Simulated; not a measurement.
# Electron bands of 2H-MoOS monolayer

2H-MoOS monolayer, a = 2.981 Å in the plane. These bands were computed with PBE (a plane-wave cutoff of 420 eV and 18 × 18 × 1 k-points). Zero is the top of the valence band.

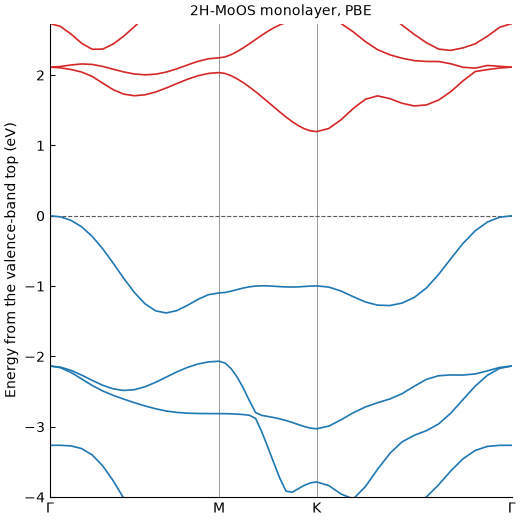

Along this path the valence-band top lies at Γ and the conduction-band bottom at K. The gap between them is 1.20 eV and indirect; the smallest vertical gap is 2.11 eV, at Γ. The uppermost valence band stands alone and spans 1.4 eV. Gaps from PBE tend to fall short of measured ones, often by a third or more. Spin–orbit coupling isn't included.

Measured cost: 20 s on 2 threads of AMD EPYC 7B13 (Zen 3), shared host (SCF, bands and DOS, PBE-D3(BJ), MoSO, 3 atoms, k-mesh 18×18×1, cutoff 420 eV).
